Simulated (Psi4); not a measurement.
# MP3/6-311+G(d,p) run of CH5FSi (SMILES C[SiH2]F)

What is the vertical singlet–triplet gap of CH5FSi at MP3/6-311+G**? 

Program for the calculation: Psi4 1.11.

### 1 The structure to begin with

The species is CH5FSi (8 atoms), meant as a singlet with charge 0. SMILES: `C[SiH2]F`. The coordinates come from a PBE0-D4/def2-TZVP relaxation.

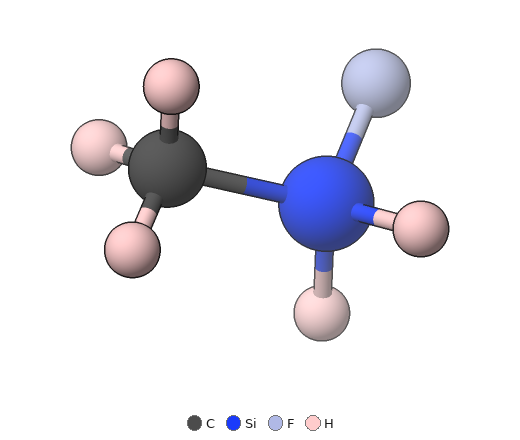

Viewed from a chosen angle; carbon dark grey, silicon blue, fluorine light blue, hydrogen pink.

### 2 A single-point energy at MP3/6-311+G(d,p)

ch5fsi.dat

```
memory 1600 mb

molecule {
  0 1
  C     -0.98530320     1.32337521    -0.82581032
  Si     0.84735319    -1.21320417     0.74681976
  F      3.67835190    -1.22756609    -0.33788303
  H     -1.06278197     1.02517642    -2.86690350
  H     -2.92283940     1.34775267    -0.10676953
  H     -0.14588686     3.17530681    -0.46940797
  H      1.01799546    -0.79519675     3.51621340
  H     -0.25265638    -3.74392540     0.23810549
  units au
  symmetry c1
}

set basis 6-311+G**
set puream true
set e_convergence 1e-09
set d_convergence 1e-08
set scf_type pk
set num_frozen_docc 7
set mp_type conv

energy('mp3')
print_variables()
```

Run with:

```console
psi4 -n 1 ch5fsi.dat ch5fsi.out
```

ch5fsi.out:

```text
[...]
  Running in c1 symmetry.
[...]
  Nuclear repulsion =  115.959115480258006
[...]
  Multiplicity = 1
[...]
  Nalpha       = 17
  Nbeta        = 17
[...]
    Number of basis functions: 104
[...]
   @RHF iter   1:  -429.15621913295865   -6.83430e-01   4.59542e-03 DIIS/ADIIS
[...]
   @RHF iter  10:  -429.26483956309960   -1.93836e-11   7.27157e-09 DIIS
[...]
    Orbital Energies [Eh]
    ---------------------
    Doubly Occupied:
       1A    -68.815639     2A    -26.277180     3A    -11.219511
       4A     -6.158822     5A     -4.267373     6A     -4.265360
       7A     -4.265208     8A     -1.579964     9A     -0.964179
      10A     -0.755451    11A     -0.661582    12A     -0.661098
      13A     -0.621228    14A     -0.573880    15A     -0.563493
      16A     -0.475723    17A     -0.466869
[...]
  @RHF Final Energy:  -429.26483956309960
   => Energetics <=
    Nuclear Repulsion Energy =            115.9591154802580064
    One-Electron Energy =                -825.2627933355679488
    Two-Electron Energy =                 280.0388382922103574
    Total Energy =                       -429.2648395630995992
[...]
 Multipole Moments:
 ------------------------------------------------------------------------------------
     Multipole            Electronic (a.u.)      Nuclear  (a.u.)        Total (a.u.)
 ------------------------------------------------------------------------------------
 L = 1.  Multiply by 2.5417464519 to convert [e a0] to [Debye]
 Dipole X            :          5.1600126           -5.9361325           -0.7761199
 Dipole Y            :         -2.1332212            2.3560106            0.2227894
 Dipole Z            :         -0.0791415            0.1798230            0.1006815
 Magnitude           :                                                    0.8137162
[...]
	SCS-MP2 Total Energy (a.u.)        :  -429.73311586293494
	SOS-MP2 Total Energy (a.u.)        :  -429.73334187229415
[...]
	SOS-PI-MP2 Total Energy (a.u.)     :  -429.76938051146294
[...]
	MP2 Total Energy (a.u.)            :  -429.73266384421640
[...]
	SCS-MP3 Total Energy (a.u.)        :  -429.73891755793073
[...]
	MP3 Total Energy (a.u.)            :  -429.75587062419953
[...]
```

It took 22 s on 1 thread of Intel Xeon Platinum 8259CL at 2.50GHz (Skylake/Cascade Lake), shared host; peak memory 1 GiB.

### 3 The triplet at the same level

job.inp

```
memory 1600 mb

molecule mol {
  0 3
  C
  Si 1 r2
  F 2 r3 1 a3
  H 1 r4 2 a4 3 d4
  H 1 r5 4 a5 2 d5
  H 1 r6 4 a6 5 d6
  H 2 r7 3 a7 1 d7
  H 2 r8 7 a8 3 d8

  r2 = 1.853332
  r3 = 1.604318
  a3 = 109.35404
  r4 = 1.092336
  a4 = 111.03954
  d4 = 60.14299
  r5 = 1.093703
  a5 = 108.09061
  d5 = -120.80531
  r6 = 1.092375
  a6 = 108.39584
  d6 = -116.93274
  r7 = 1.484848
  a7 = 107.27991
  d7 = -121.11481
  r8 = 1.484845
  a8 = 109.70248
  d8 = 116.21273
  symmetry c1
}

set {
  reference       uhf
  puream          true
  e_convergence   1e-09
  d_convergence   1e-08
  scf_type        pk
  num_frozen_docc 7
  maxiter         100
  mp_type         conv
}

energy_value, wavefunction = energy('mp3/6-311+G**', return_wfn=True)
print_variables()
```

Run with:

```console
psi4 -i job.inp -o job.out -n 1
```

job.out:

```text
[...]
  Running in c1 symmetry.
[...]
  Nuclear repulsion =  115.959122124833655
[...]
  Multiplicity = 3
[...]
  Nalpha       = 18
  Nbeta        = 16
[...]
    Number of basis functions: 104
[...]
   @UHF iter   1:  -428.80855410715736   -3.35756e-01   4.84837e-03 DIIS/ADIIS
[...]
   @UHF iter  30:  -428.95370468718789   -3.68914e-11   9.52722e-09 DIIS
[...]
   @S^2 Observed:                2.037132699E+00
[...]
    Orbital Energies [Eh]
    ---------------------
    Alpha Occupied:
       1A    -68.862980     2A    -26.297877     3A    -11.224923
       4A     -6.204288     5A     -4.316921     6A     -4.313571
       7A     -4.308538     8A     -1.605467     9A     -0.972391
      10A     -0.819445    11A     -0.707204    12A     -0.706275
      13A     -0.671311    14A     -0.625674    15A     -0.570271
      16A     -0.569245    17A     -0.497221    18A     -0.141100
    Alpha Virtual:
      19A      0.047913    20A      0.062353    21A      0.068421
      22A      0.093129    23A      0.109573    24A      0.118544
      25A      0.129780    26A      0.162806    27A      0.168413
[...]
  @UHF Final Energy:  -428.95370468718789
   => Energetics <=
    Nuclear Repulsion Energy =            115.9591221248336552
    One-Electron Energy =                -824.0959360818358164
    Two-Electron Energy =                 279.1831092698142243
    Total Energy =                       -428.9537046871878943
  UHF NO Occupations:
  HONO-2 :   16  A 1.9828218
  HONO-1 :   17  A 1.0000000
[...]
 Multipole Moments:
 ------------------------------------------------------------------------------------
     Multipole            Electronic (a.u.)      Nuclear  (a.u.)        Total (a.u.)
 ------------------------------------------------------------------------------------
 L = 1.  Multiply by 2.5417464519 to convert [e a0] to [Debye]
 Dipole X            :         -0.0002294           -0.0007644           -0.0009939
 Dipole Y            :         -3.9875656            4.2930627            0.3054970
 Dipole Z            :          4.4319299           -4.7318495           -0.2999196
 Magnitude           :                                                    0.4281135
[...]
	SCS-MP2 Total Energy (a.u.)        :  -429.41831720684598
	SOS-MP2 Total Energy (a.u.)        :  -429.41536289910113
[...]
	SOS-PI-MP2 Total Energy (a.u.)     :  -429.45087506924830
[...]
	MP2 Total Energy (a.u.)            :  -429.42422582233553
[...]
	SCS-MP3 Total Energy (a.u.)        :  -429.42316776136477
[...]
	MP3 Total Energy (a.u.)            :  -429.44362804041077
[...]
```

Run time: 49 s. Hardware: 1 thread of Intel Xeon Platinum 8259CL at 2.50GHz (Skylake/Cascade Lake), shared host; peak memory 1.1 GiB.

### 4 Summary of results

At MP3/6-311+G**, 7 core orbitals frozen:

| quantity | value |
| --- | --- |
| singlet: total energy | -429.75587 Eh |
| singlet: HOMO energy (Hartree–Fock orbitals) | -12.70 eV |
| singlet: LUMO energy (Hartree–Fock orbitals) | 1.54 eV |
| singlet: HOMO–LUMO gap (Hartree–Fock orbitals) | 14.24 eV |
| singlet: correlation energy (7 core orbitals frozen) | -491.0 mEh |
| triplet: total energy | -429.44363 Eh |
| triplet: HOMO energy (Hartree–Fock orbitals) (highest over α and β) | -3.84 eV |
| triplet: correlation energy (7 core orbitals frozen) | -489.9 mEh |
| triplet: ⟨S²⟩ of the reference determinant | 2.037 |
| vertical energy of the triplet above the singlet | 8.497 eV |

At this shape the triplet lies 8.50 eV (196 kcal/mol) above the singlet.
